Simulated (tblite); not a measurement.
**Geometry relaxation of C₄H₅ClO₂Si (part 1 of 2)**

The run: geometry relaxation of C₄H₅ClO₂Si, SMILES O=C=C(C=O)C[SiH2]Cl. Method and program: GFN2-xTB geometry optimisation, gas phase (tblite 0.8.0).

It belongs to a series of runs on one base structure; here: SiH2 inserted into a C-Cl bond.

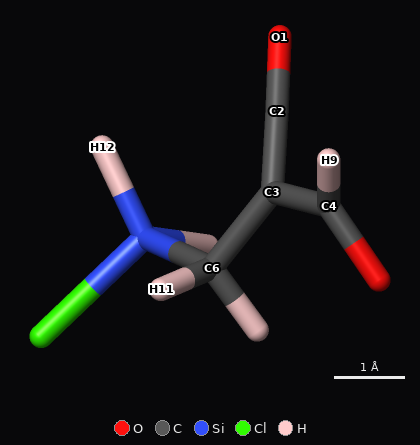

**Figure 1.** The input geometry (stick view, seen at a tilt; atoms are numbered from 1 in the order of the input). Bond lengths as drawn: Cl–Si 2.09 Å, C–C 1.31 to 1.48 Å, C–H 1.07 to 1.13 Å, C–O 1.24 to 1.29 Å, C–Si 1.86 Å and H–Si 1.45 to 1.50 Å.

### Input
```
{"job": {"kind": "relax", "xc": "GFN2-xTB", "basis": "xTB"}, "charge": 0, "multiplicity": 1}
O     -0.552000     2.728700     0.279800
C     -0.735800     1.520300     0.100700
C     -0.890800     0.230600    -0.079900
C     -2.246000    -0.282700    -0.317000
O     -2.595000    -1.263500     0.446500
C      0.238100    -0.728200    -0.086000
Si     1.875900     0.092300     0.210200
Cl     3.373200    -1.276900    -0.285800
H     -2.906700     0.113000    -1.061400
H      0.012300    -1.506500     0.696700
H      0.312200    -1.290000    -1.052900
H      2.096800     1.304500    -0.546700
H      2.013400     0.359000     1.678200
```

The first line tells a small driver script what to run in tblite; the rest is the geometry in Å.

Machine: 1 CPU thread, shared host.

Launched with:
```bash
OMP_NUM_THREADS=1 python <driver script> task.json out
```

### Output
```
step      E/eV     max force
  0    -693.29193    6.250
  1    -693.24548   13.960
  2    -693.88016    5.046
  3    -693.92719    3.008
  4    -694.01426    0.527
  5    -694.02928    0.417
  6    -694.04628    0.452
  7    -694.05611    0.311
  8    -694.06429    0.330
  9    -694.07514    0.376
 10    -694.08740    0.443
 11    -694.10048    0.414
 12    -694.11465    0.341
 13    -694.13431    0.392
 14    -694.16199    0.445
 15    -694.19447    0.619
 16    -694.22694    0.572
 17    -694.24789    1.098
 18    -694.24477    1.065
 19    -694.27186    0.314
 20    -694.27822    0.322
 21    -694.29059    0.443
 22    -694.29562    0.301
 23    -694.30124    0.319
 24    -694.30489    0.191
 25    -694.30739    0.192
 26    -694.30948    0.117
 27    -694.31162    0.120
 28    -694.31252    0.125
 29    -694.31359    0.109
 30    -694.31443    0.066
 31    -694.31521    0.063
 32    -694.31576    0.066
 33    -694.31622    0.074
 34    -694.31662    0.065
 35    -694.31692    0.037
 36    -694.31711    0.028
 37    -694.31725    0.052
 38    -694.31742    0.062
 39    -694.31763    0.055
 40    -694.31783    0.036
 41    -694.31802    0.035
 42    -694.31820    0.052
 43    -694.31841    0.059
 44    -694.31862    0.040
 45    -694.31882    0.040
 46    -694.31901    0.060
 47    -694.31926    0.081
 48    -694.31955    0.077
 49    -694.31981    0.040
 50    -694.32000    0.039
 51    -694.32017    0.055
 52    -694.32044    0.088
 53    -694.32085    0.109
 54    -694.32134    0.096
 55    -694.32179    0.068
 56    -694.32220    0.077
 57    -694.32267    0.079
 58    -694.32333    0.125
 59    -694.32412    0.121
 60    -694.32467    0.070
 61    -694.32500    0.039
 62    -694.32528    0.054
 63    -694.32567    0.056
 64    -694.32621    0.046
 65    -694.32675    0.046
 66    -694.32712    0.077
 67    -694.32741    0.042
 68    -694.32767    0.035
 69    -694.32801    0.039
 70    -694.32815    0.030
 71    -694.32831    0.033
 72    -694.32842    0.027
 73    -694.32859    0.035
 74    -694.32883    0.039
 75    -694.32904    0.036
 76    -694.32916    0.029
 77    -694.32924    0.025
 78    -694.32935    0.024
 79    -694.32947    0.035
 80    -694.32959    0.033
 81    -694.32965    0.017
 82    -694.32968    0.013
 83    -694.32971    0.012
 84    -694.32974    0.018
 85    -694.32977    0.016
 86    -694.32979    0.011
 87    -694.32981    0.012
 88    -694.32983    0.012
 89    -694.32986    0.016
 90    -694.32991    0.021
 91    -694.32999    0.025
 92    -694.33008    0.032
 93    -694.33018    0.035
 94    -694.33028    0.033
 95    -694.33040    0.030
 96    -694.33058    0.030
 97    -694.33085    0.034
 98    -694.33117    0.045
 99    -694.33149    0.047
100    -694.33177    0.040
101    -694.33204    0.038
102    -694.33112    0.108
103    -694.33236    0.036
104    -694.33256    0.051
105    -694.32883    0.264
106    -694.33309    0.035
107    -694.33339    0.034
108    -694.33162    0.266
109    -694.33396    0.034
110    -694.33422    0.030
111    -694.33430    0.110
112    -694.33463    0.038
113    -694.33477    0.040
114    -694.33558    0.205
115    -694.33687    0.116
116    -694.33828    0.053
117    -694.34165    0.288
118    -694.34445    0.094
119    -694.34702    0.071
120    -694.34696    0.249
121    -694.34876    0.100
122    -694.34946    0.086
123    -694.35178    0.193
124    -694.35418    0.383
125    -694.35064    0.613
126    -694.35151    0.443
127    -694.35969    0.550
128    -694.36154    0.302
129    -694.36483    0.110
130    -694.36724    0.250
131    -694.37092    0.313
132    -694.37581    0.199
133    -694.37851    0.120
134    -694.38032    0.408
135    -694.38319    0.251
136    -694.38653    0.135
137    -694.38703    0.212
138    -694.38853    0.197
139    -694.38860    0.290
140    -694.39047    0.113
141    -694.39125    0.240
142    -694.39225    0.102
143    -694.39332    0.092
144    -694.39378    0.096
145    -694.39466    0.097
146    -694.39591    0.109
147    -694.39806    0.143
148    -694.39936    0.174
149    -694.40069    0.130
150    -694.40165    0.126
151    -694.40251    0.238
152    -694.40348    0.083
153    -694.40446    0.115
154    -694.40577    0.154
155    -694.40745    0.233
156    -694.40930    0.195
157    -694.41096    0.226
158    -694.41599    0.231
159    -694.41852    0.207
160    -694.42299    0.202
161    -694.42647    0.284
162    -694.42767    0.265
163    -694.43228    0.249
164    -694.43351    0.458
165    -694.43651    0.247
166    -694.43825    0.142
167    -694.44063    0.291
168    -694.44405    0.347
169    -694.44939    0.597
170    -694.45018    1.112
171    -694.47254    0.732
172    -694.49210    0.676
173    -694.51100    0.842
174    -694.51675    0.660
175    -694.53569    0.478
176    -694.54757    0.449
177    -694.55229    1.041
178    -694.56452    0.720
179    -694.57865    0.740
180    -694.58698    0.303
181    -694.59382    0.435
182    -694.59751    0.380
183    -694.60130    0.246
184    -694.60372    0.189
185    -694.60636    0.178
186    -694.61153    0.293
187    -694.61496    0.261
188    -694.61717    0.197
189    -694.61829    0.133
190    -694.61905    0.092
191    -694.61978    0.116
192    -694.62058    0.098
193    -694.62101    0.088
194    -694.62142    0.062
195    -694.62179    0.067
196    -694.62230    0.081
197    -694.62298    0.083
198    -694.62368    0.095
199    -694.62428    0.082
200    -694.62478    0.047
201    -694.62506    0.048
202    -694.62537    0.049
203    -694.62578    0.053
204    -694.62631    0.054
205    -694.62686    0.067
206    -694.62740    0.078
207    -694.62791    0.085
208    -694.62841    0.075
209    -694.62884    0.053
210    -694.62920    0.053
211    -694.62938    0.038
212    -694.62946    0.032
213    -694.62954    0.039
214    -694.62958    0.043
215    -694.62964    0.039
216    -694.62972    0.029
217    -694.62981    0.028
218    -694.62990    0.024
219    -694.62997    0.025
220    -694.63003    0.024
221    -694.63009    0.025
222    -694.63014    0.023
223    -694.63017    0.023
224    -694.63019    0.016
225    -694.63021    0.012
226    -694.63023    0.008
```

### Trajectory as extended XYZ (Å, eV, eV/Å), 17 of the 227 frames kept, from step=0 to step=226
```
13
Properties=species:S:1:pos:R:3:forces:R:3 step=0 energy=-693.29193
O    -0.5520    2.7287    0.2798   -1.0280  -5.6790  -0.7020
C    -0.7358    1.5203    0.1007    1.0480   4.9020   0.3660
C    -0.8908    0.2306   -0.0799   -0.4910   1.7960  -0.7650
C    -2.2460   -0.2827   -0.3170   -0.7320  -4.4900   4.2850
O    -2.5950   -1.2635    0.4465    0.8650   3.5370  -3.4200
C     0.2381   -0.7282   -0.0860   -0.2030  -1.7680   0.1540
Si    1.8759    0.0923    0.2102    1.8070  -0.2820   1.0480
Cl    3.3732   -1.2769   -0.2858   -0.7230   0.6260   0.1750
H    -2.9067    0.1130   -1.0614   -0.2930   0.3540  -0.2680
H     0.0123   -1.5065    0.6967    0.2270   0.5200  -0.6480
H     0.3122   -1.2900   -1.0529   -0.4630   0.4150   0.5600
H     2.0968    1.3045   -0.5467    0.0110   0.1250  -0.2210
H     2.0134    0.3590    1.6782   -0.0250  -0.0540  -0.5660
13
Properties=species:S:1:pos:R:3:forces:R:3 step=14 energy=-694.16199
O    -0.6305    2.6598    0.1756   -0.0660   0.1600  -0.1540
C    -0.7631    1.5277   -0.0335    0.2370   0.2210   0.2110
C    -0.9149    0.2409   -0.1033    0.1620  -0.2500  -0.3310
C    -2.2549   -0.3349   -0.2531    0.0110   0.1800   0.2280
O    -2.5500   -1.4116    0.1937   -0.1770   0.0110  -0.3650
C     0.2476   -0.7355   -0.0723    0.1130   0.0930   0.1420
Si    1.9627    0.0511    0.3029   -0.2730   0.2060  -0.1580
Cl    3.3777   -1.2527   -0.2593    0.0370  -0.0990   0.0590
H    -2.9582    0.3398   -0.7909   -0.0720  -0.3150   0.2580
H    -0.0017   -1.4674    0.7045    0.0250  -0.0860  -0.2170
H     0.2534   -1.2571   -1.0464    0.0620   0.0740   0.4030
H     2.1252    1.2339   -0.5587   -0.0130  -0.0940   0.1380
H     2.1023    0.4064    1.7231   -0.0460  -0.1030  -0.2130
13
Properties=species:S:1:pos:R:3:forces:R:3 step=28 energy=-694.31252
O    -0.7146    2.6979   -0.0568   -0.0100   0.0290  -0.0110
C    -0.7695    1.5419   -0.0823    0.1030   0.0630   0.0340
C    -0.8968    0.2444   -0.1050   -0.0370  -0.0180   0.0110
C    -2.2448   -0.3158   -0.2213    0.0130   0.0500  -0.0490
O    -2.4764   -1.4954   -0.2551    0.0080  -0.1220   0.0260
C     0.2580   -0.7295   -0.0350   -0.0260   0.0260  -0.0200
Si    1.9653    0.0505    0.3047   -0.0010  -0.0050  -0.0160
Cl    3.3689   -1.3082   -0.1703   -0.0160  -0.0130   0.0020
H    -3.0497    0.4362   -0.2858    0.0020   0.0030   0.0190
H    -0.0089   -1.4749    0.7196    0.0590  -0.0030  -0.0170
H     0.2894   -1.2717   -0.9853   -0.0360  -0.0140   0.0050
H     2.1447    1.2198   -0.5565    0.0030  -0.0100   0.0140
H     2.1299    0.4053    1.7115   -0.0620   0.0140   0.0020
13
Properties=species:S:1:pos:R:3:forces:R:3 step=42 energy=-694.31820
O    -0.6886    2.7069   -0.0465    0.0130   0.0110   0.0000
C    -0.7521    1.5511   -0.0731   -0.0180  -0.0150   0.0120
C    -0.8958    0.2546   -0.1007    0.0070  -0.0110  -0.0010
C    -2.2358   -0.3232   -0.2149    0.0250   0.0450  -0.0080
O    -2.4434   -1.5081   -0.2456   -0.0250  -0.0370   0.0080
C     0.2550   -0.7247   -0.0488   -0.0020   0.0010  -0.0220
Si    1.9598    0.0530    0.2891   -0.0150  -0.0060   0.0120
Cl    3.3551   -1.3223   -0.1549    0.0030   0.0030   0.0120
H    -3.0517    0.4164   -0.2747   -0.0160  -0.0110   0.0100
H     0.0047   -1.4724    0.7097    0.0130   0.0200  -0.0070
H     0.2634   -1.2706   -0.9965    0.0000   0.0040  -0.0240
H     2.1649    1.2252   -0.5610    0.0030  -0.0220  -0.0070
H     2.0602    0.4145    1.7002    0.0120   0.0170   0.0150
13
Properties=species:S:1:pos:R:3:forces:R:3 step=56 energy=-694.32220
O    -0.6335    2.7024   -0.0127   -0.0260  -0.0250  -0.0400
C    -0.7519    1.5518   -0.0701    0.0040   0.0120   0.0760
C    -0.9135    0.2576   -0.1081    0.0150  -0.0110  -0.0280
C    -2.2478   -0.3362   -0.1887   -0.0010  -0.0340   0.0030
O    -2.4406   -1.5245   -0.2299    0.0050   0.0170   0.0090
C     0.2529   -0.7081   -0.0976    0.0160  -0.0180   0.0040
Si    1.9523    0.0601    0.2846    0.0150   0.0130   0.0060
Cl    3.3491   -1.3485   -0.0370   -0.0140  -0.0040   0.0060
H    -3.0823    0.3854   -0.2045    0.0390   0.0290  -0.0020
H     0.0153   -1.4831    0.6359   -0.0340  -0.0200  -0.0030
H     0.2725   -1.2209   -1.0636   -0.0140   0.0190  -0.0180
H     2.2141    1.1858   -0.6089    0.0040   0.0100  -0.0140
H     2.0091    0.4787    1.6829   -0.0090   0.0120   0.0010
13
Properties=species:S:1:pos:R:3:forces:R:3 step=71 energy=-694.32831
O    -0.6345    2.6937    0.0169   -0.0170  -0.0170  -0.0050
C    -0.7470    1.5427   -0.0420   -0.0100   0.0040   0.0080
C    -0.9063    0.2490   -0.1034   -0.0030  -0.0110   0.0000
C    -2.2426   -0.3434   -0.1363    0.0100   0.0270  -0.0040
O    -2.4417   -1.5292   -0.1942    0.0010  -0.0220   0.0120
C     0.2626   -0.7103   -0.1664    0.0030   0.0200  -0.0090
Si    1.9428    0.0648    0.2806    0.0110  -0.0010  -0.0110
Cl    3.3206   -1.3898    0.1536    0.0250  -0.0110   0.0110
H    -3.0700    0.3844   -0.1018   -0.0120   0.0160   0.0030
H     0.0208   -1.5499    0.4921   -0.0010   0.0280  -0.0170
H     0.2949   -1.1293   -1.1770    0.0040  -0.0090   0.0110
H     2.2787    1.1159   -0.6791   -0.0020  -0.0040   0.0030
H     1.9173    0.6020    1.6392   -0.0100  -0.0190  -0.0020
13
Properties=species:S:1:pos:R:3:forces:R:3 step=85 energy=-694.32977
O    -0.6699    2.6969    0.0265    0.0010   0.0030  -0.0060
C    -0.7554    1.5443   -0.0410   -0.0030   0.0080  -0.0030
C    -0.9006    0.2495   -0.1121    0.0000   0.0060   0.0010
C    -2.2389   -0.3396   -0.1190   -0.0010  -0.0120   0.0110
O    -2.4417   -1.5257   -0.1643    0.0000   0.0020   0.0020
C     0.2682   -0.7069   -0.1949    0.0020   0.0000  -0.0030
Si    1.9475    0.0568    0.2743    0.0080   0.0000   0.0080
Cl    3.3318   -1.3975    0.2155   -0.0060  -0.0020  -0.0040
H    -3.0636    0.3914   -0.0729   -0.0040  -0.0010  -0.0020
H     0.0242   -1.5560    0.4492   -0.0030  -0.0020  -0.0050
H     0.3016   -1.1102   -1.2113    0.0020  -0.0030  -0.0030
H     2.3086    1.0908   -0.6944    0.0020   0.0030   0.0080
H     1.8839    0.6066    1.6267    0.0010  -0.0010  -0.0040
13
Properties=species:S:1:pos:R:3:forces:R:3 step=99 energy=-694.33149
O    -0.7190    2.7175   -0.0437    0.0080   0.0120  -0.0130
C    -0.7818    1.5625   -0.0908   -0.0020  -0.0070  -0.0020
C    -0.9026    0.2640   -0.1341   -0.0030  -0.0080   0.0150
C    -2.2262   -0.3546   -0.0529    0.0070   0.0140   0.0230
O    -2.4015   -1.5458   -0.0548   -0.0080  -0.0150  -0.0030
C     0.2752   -0.6762   -0.2625    0.0000  -0.0060  -0.0080
Si    1.9502    0.0416    0.2916   -0.0080   0.0080  -0.0050
Cl    3.2799   -1.4643    0.2977    0.0000   0.0090  -0.0060
H    -3.0656    0.3566    0.0214    0.0070   0.0080  -0.0080
H     0.0183   -1.5655    0.3216    0.0060   0.0090  -0.0380
H     0.3295   -1.0094   -1.3040    0.0120  -0.0080   0.0260
H     2.3995    1.0724   -0.6418   -0.0080  -0.0040  -0.0270
H     1.8397    0.6016    1.6346   -0.0110  -0.0120   0.0440
```

The GFN2-xTB geometry optimisation behind this (13 atoms in its input) took 2.9 s (wall time) on one thread of Arm Neoverse N1, with a peak memory of 0.18 GiB. The machine was shared with other jobs, which can slow a run.
